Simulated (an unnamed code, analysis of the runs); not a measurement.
# Scatterers in a linear Zn chain, part 3 of 5

Wanted: T(E), conductance and thermopower of the chain with each of a few defects.

unnamed code; DFT PBE, plane waves, PAW; relaxation of a chain's period (the session's first sound run).

So far, conductance of the lead as this run defines it (G₀): step 3 (bands of the perfect wire) 0.208.

**5. Transmission between the leads, 18 atoms, defect CCCC set into the chain**

This step: DFT PBE, plane waves, PAW; transmission of a junction in a chain (unnamed code).

The cell is now read as a scatterer between two semi-infinite leads, named by two sites one period apart. The scattering states in its self-consistent potential are matched to the leads' states at each energy. One point across is taken, as for a wire in vacuum.

The input, input.yaml:

```yaml
crystal:
  lattice:
    - [7.5, 0.0, 0.0]
    - [0.0, 7.5, 0.0]
    - [0.0, 0.0, 41.2641470535]
  atoms:
    - { symbol: Zn, position: [0.5, 0.5, 0.0] }
    - { symbol: Zn, position: [0.5, 0.5, 0.062249382] }
    - { symbol: Zn, position: [0.5, 0.5, 0.124498764] }
    - { symbol: Zn, position: [0.5, 0.5, 0.186748146] }
    - { symbol: Zn, position: [0.5, 0.5, 0.2521633749] }
    - { symbol: Zn, position: [0.5, 0.5, 0.316802486] }
    - { symbol: Zn, position: [0.5, 0.5, 0.3802402042] }
    - { symbol: Zn, position: [0.5, 0.5, 0.4408659145] }
    - { symbol: Zn, position: [0.5, 0.5, 0.6271287942] }
    - { symbol: Zn, position: [0.5, 0.5, 0.6876990055] }
    - { symbol: Zn, position: [0.5, 0.5, 0.751002473] }
    - { symbol: Zn, position: [0.5, 0.5, 0.813251854] }
    - { symbol: Zn, position: [0.5, 0.5, 0.875501236] }
    - { symbol: Zn, position: [0.5, 0.5, 0.937750618] }
    - { symbol: C, position: [0.5, 0.5, 0.4874431404] }
    - { symbol: C, position: [0.5, 0.5, 0.5175002775] }
    - { symbol: C, position: [0.5, 0.5, 0.5505086151] }
    - { symbol: C, position: [0.5, 0.5, 0.5805669969] }
kpoints:
  mp_grid: { grid: [1, 1, 3] }
scf:
  occupations: { method: fermi_dirac, width: 0.05 }
hamiltonian:
  xc: pbe
output:
  transmission:
    e_range: [-2, 2]
    de: 0.035
    kmesh: [1, 1]
    reduced_basis: true
    leads: [[13, 0]]
  dos: { projected: true, e_range: [-4, 3] }
  write_potential: true
  write_density: true
  volumetric_format: npy
```

Command:

```
$ dft run input.yaml --threads 4 --pin off --max-ram 8192MiB --backend cpu --events-out ev --progress --plain --runs-dir out
```

Numbers of over 12 decimals in the logs are rounded to 6 here.

The log of the run:

```text
[...]
Crystal: 18 atoms, lattice volume = 2321.108 Å³
Basis set: ecut = 420 eV, 45457 PW (Γ)
Bands: 111, of which v1, the nominal top of the filled ones, is band 92 counted from 1 (91 counted from 0)
Symmetry: 8 space group operations
[...]
k-points: 2 of 3 (time reversal used)
[...]
SCF iter   1: F=—  HF=-47452.688019 eV  |F-HF|=—  |Δ(HF+E_count)|=         —  Δρ=3.41e-3  dr2=6.22e-1  ethr=1.77e-3  ⟨swp⟩=19.5  Hψ=1463  notcnv=0  defer=2
[...]
SCF iter  14: F=-47452.539686 eV  HF=-47452.539686 eV  |F-HF|=3.07e-8  |Δ(HF+E_count)|=   4.05e-9  Δρ=4.91e-7  dr2=3.61e-8  ethr=5.43e-11  ⟨swp⟩=16.0  Hψ=634  notcnv=0
SCF 1 converged in 14 iterations: F = -47452.539686 eV  dr2 = 3.61e-8
[...]
transmission: 52 of 312 steps passed
transmission: 104 of 312 steps passed
[...]
transmission: 312 of 312 steps passed
WARN: The output density's exchange-correlation potential varies sharply where the density is thin. Do not read a vacuum level from v_tot or v_xc, or from such a field of the output density. On a cell that repeats whose density bears no net charge and no dipole along the vacuum's axis use v_es (v_loc + v_h of the components); under efield.dipole_correction with no amplitude use v_es + v_field, which holds any externa [...]
Second SCF, for the conductance: iteration 1, dr2 4.077e-4 eV
Second SCF, for the conductance: iteration 2, dr2 1.230e-3 eV
Second SCF, for the conductance: iteration 3, dr2 1.713e-5 eV
Second SCF, for the conductance: iteration 4, dr2 1.184e-5 eV
Second SCF, for the conductance: iteration 5, dr2 2.059e-6 eV
Second SCF, for the conductance: iteration 6, dr2 2.383e-7 eV
Second SCF, for the conductance: iteration 7, dr2 3.965e-8 eV
transmission: 52 of 312 steps passed
transmission: 104 of 312 steps passed
[...]
transmission: 312 of 312 steps passed
SCF converged after 14 iterations
Free energy (F): -47452.539686 eV
[...]
Internal energy: -47452.529597 eV  (E = F + TS)
E sigma→0 (E₀):  -47452.534641 eV
Entropy (-TS):   -0.010089 eV (-0.560 meV/atom)
Fermi energy:    -1.465902 eV
[...]
--- Band table (eV) ---
  k-point 0: bands = [... 88 lower, -3.3799, -3.0999, -2.3735, -1.7014, -1.1899, -1.1899, -0.9949, -0.9949, ... 15 higher]
  k-point 1: bands = [... 88 lower, -3.3798, -3.1091, -2.3644, -1.7087, -1.1896, -1.1896, -0.9983, -0.9983, ... 15 higher]
--- Transmission ---
  basis      : 497 plane waves across, 52 finite elements along
  points     : 1, standing for a mesh of 1 x 1
[...]
crystal 0  : Zn1, at the sites [13, 0], period 2.5687 Å, over 20.55 Å; its Hamiltonian steps by up to 11.1 meV
[...]
filled         : 75.3 meV under the level at which it is neutral
    channels       : 1.000000e0 a spin
[...]
junction   : crystal 0 to crystal 0, -0.59 to 38.11 Å
    transmission   : 3.003901e-4 a spin
    error estimate : 1.343181e-8 a spin from the reduction of the transverse basis, at the most 5.595910e-4 at 1.885000 eV
    conductance    : 3.6917e10 S/m² at 300 K (3.7089e10 on every other energy)
    error estimate : 0.5 % from the energy spacing and 0.0 % from band edges of the leads and from resonances (wavevectors taken as independent; lower de), 0.0 % from the reduction of the transverse basis, 37.3 % from the steps of its leads' Hamiltonians or their offsets (lay more layers), 86.5 % from the distance to neutral
    resistance     : 2.7079e1 Ω µm² beyond half of each lead's own
```

The job ended after 2.4 min (4 threads of Arm Neoverse V2, shared host; peak memory 5 GiB).

This step gave:

* energy at zero smearing: -47452.5346 eV
* transmission at the energy nearest the Fermi level, one spin: 3.00e-4
* channels at the energy nearest the Fermi level, one spin: 1
* step of the lead's Hamiltonian: 11.1 meV
* conductance of the junction: 2.68e-4 G₀

Transmission, one spin against energy, zero at the Fermi level:

| energy (eV) | transmission, one spin |
| --- | --- |
| -2.0000 | 1.0e-3 |
| -1.7550 | 8.0e-4 |
| -1.5100 | 6.9e-4 |
| -1.2650 | 6.4e-4 |
| -0.9850 | 6.5e-4 |
| -0.7400 | 7.1e-4 |
| -0.4950 | 8.1e-4 |
| -0.2500 | 8.5e-4 |
| -0.0050 | 3.0e-4 |
| 0.2400 | 1.2e-5 |
| 0.4850 | 0.00266 |
| 0.7650 | 0.338 |
| 1.0100 | 0.534 |
| 1.2550 | 1.05 |
| 1.5000 | 1.60 |
| 1.7450 | 1.78 |

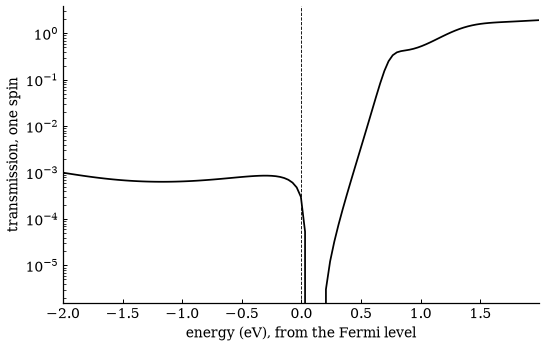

Transmission, one spin against energy.

Table of open channels of the lead, one spin by energy, zero at the Fermi level:

| energy (eV) | open channels of the lead, one spin |
| --- | --- |
| -2.000 | 1 |
| -1.790 | 1 |
| -1.615 | 1 |
| -1.405 | 1 |
| -1.195 | 1 |
| -0.985 | 1 |
| -0.810 | 1 |
| -0.600 | 1 |
| -0.390 | 1 |
| -0.215 | 1 |
| -0.005 | 1 |
| 0.205 | 2 |
| 0.415 | 2 |
| 0.590 | 2 |
| 0.800 | 3 |
| 1.010 | 3 |
| 1.185 | 3 |
| 1.395 | 3 |
| 1.605 | 3 |
| 1.815 | 3 |

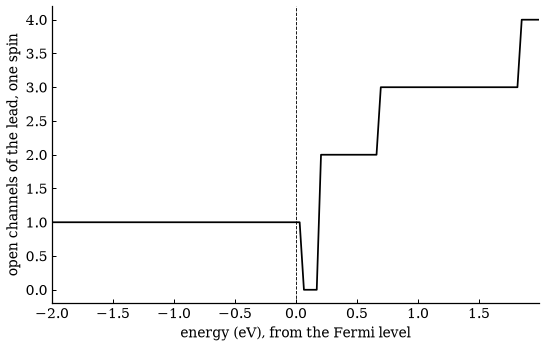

Open channels of the lead, one spin, plotted against energy.

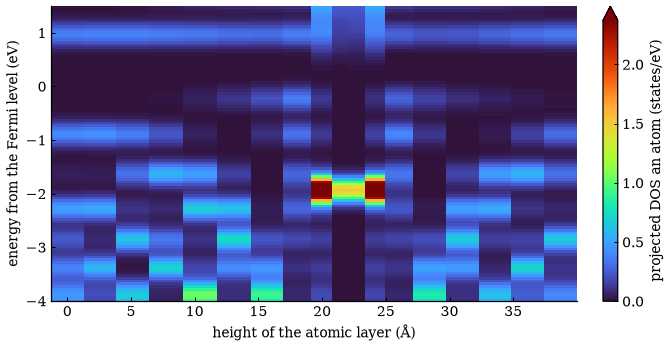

Projected DOS an atom over height of the atomic layer and energy from the Fermi level.  broadened by a Gaussian of 0.15 eV, since few k-points sample the long cell.

By hand: the program gives 3.6917 × 10^10 S/m² over the cell's cross-section of 56.25 Å² = 5.625 × 10^-19 m², so one cell conducts 2.077 × 10^-8 S. Divided by G0 = 2e²/h = 7.748 × 10^-5 S this is 2.7e-4 G0, a resistance of 48156 kΩ.

The conductance is 2.7e-4 G₀, with 1 channel a spin open in the lead. The lead's Hamiltonian steps by 11.1 meV, which the program lets pass, though it counts in the error estimate. The largest term of the program's error estimate is 86 %.

**6. Conductance and thermopower from T(E)**

This step: Landauer integrals over the computed T(E), interpolated linearly between its energies (analysis of the runs above).

Conductance and thermopower are moments of T(E) over the thermal window; sliding the window along E stands for a gate that leaves T(E) rigid.

This step gave:

```
conductance at 300 K, interpolated from T(E) : 2.68e-4 G₀
thermopower at 300 K                         : 111.2 μV/K
Lorenz number over L0                        : 0.6582
```

T(E) held rigid; rough near sharp steps of T(E). Conductance at 300 K against shift of the leads' level:

| shift of the leads' level (eV) | conductance at 300 K (G₀) |
| --- | --- |
| 0.500 | 0.00589 |
| 0.550 | 0.0155 |
| 0.600 | 0.0393 |
| 0.650 | 0.0914 |
| 0.700 | 0.180 |
| 0.750 | 0.286 |
| 0.800 | 0.368 |
| 0.850 | 0.414 |
| 0.900 | 0.445 |
| 0.950 | 0.481 |
| 1.000 | 0.531 |
| 1.050 | 0.599 |
| 1.100 | 0.686 |
| 1.150 | 0.791 |
| 1.200 | 0.911 |
| 1.250 | 1.04 |
| 1.300 | 1.17 |
| 1.350 | 1.30 |
| 1.400 | 1.42 |
| 1.450 | 1.51 |
| 1.500 | 1.59 |
| 1.550 | 1.65 |
| 1.600 | 1.69 |
| 1.650 | 1.73 |

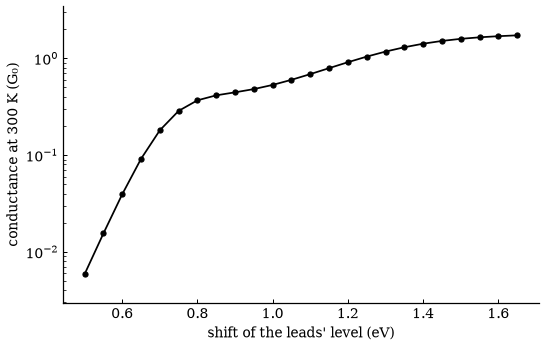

Conductance at 300 K against shift of the leads' level.

T(E) held rigid; rough near sharp steps of T(E). Thermopower at 300 K against shift of the leads' level:

| shift of the leads' level (eV) | thermopower at 300 K (μV/K) |
| --- | --- |
| 0.500 | -168 |
| 0.550 | -158 |
| 0.600 | -140 |
| 0.650 | -112 |
| 0.700 | -79.8 |
| 0.750 | -48.4 |
| 0.800 | -25.2 |
| 0.850 | -13.4 |
| 0.900 | -10.9 |
| 0.950 | -13.1 |
| 1.000 | -16.4 |
| 1.050 | -19.0 |
| 1.100 | -20.5 |
| 1.150 | -20.8 |
| 1.200 | -20.1 |
| 1.250 | -18.5 |
| 1.300 | -16.2 |
| 1.350 | -13.6 |
| 1.400 | -10.9 |
| 1.450 | -8.41 |
| 1.500 | -6.27 |
| 1.550 | -4.60 |
| 1.600 | -3.43 |
| 1.650 | -2.71 |

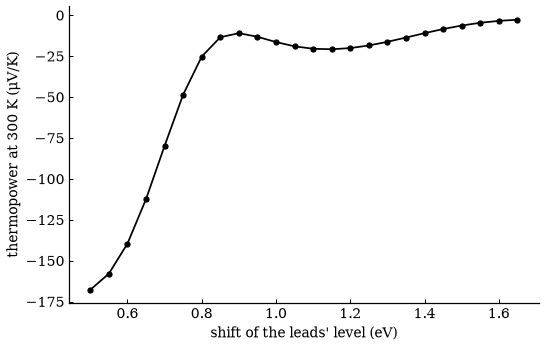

Thermopower at 300 K against shift of the leads' level.

The two levels move by half the bias each and T(E) is held rigid. The current from the zero-bias T(E) by bias:

| bias (V) | current from the zero-bias T(E) (μA) |
| --- | --- |
| 0.000 | 0 |
| 0.100 | 0.00212 |
| 0.200 | 0.00451 |
| 0.300 | 0.00727 |
| 0.400 | 0.0103 |
| 0.500 | 0.0136 |
| 0.600 | 0.0172 |
| 0.700 | 0.0212 |
| 0.800 | 0.0265 |
| 0.900 | 0.0352 |
| 1.000 | 0.0529 |
| 1.100 | 0.0945 |
| 1.200 | 0.197 |
| 1.300 | 0.442 |
| 1.400 | 0.960 |
| 1.500 | 1.87 |
| 1.600 | 3.15 |
| 1.700 | 4.68 |
| 1.800 | 6.35 |
| 1.900 | 8.14 |
| 2.000 | 10.1 |

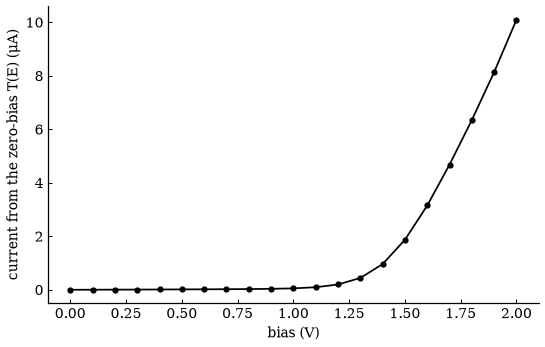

Current from the zero-bias T(E) against bias.

The thermopower is 111 μV/K. The Lorenz ratio is 0.66, where the Wiedemann-Franz law gives 1.

(Continued in part 4 of 5.)

[Logs are printed without paths, hosts, clocks, repeated set-up lines and the standing remarks that a program may print on its own settings, such as how far it seeks lower states.]

[Hosts, paths, dates, database ids (printed as entryN), source tags and the programs' standing remarks are cut or masked in the printed files.]
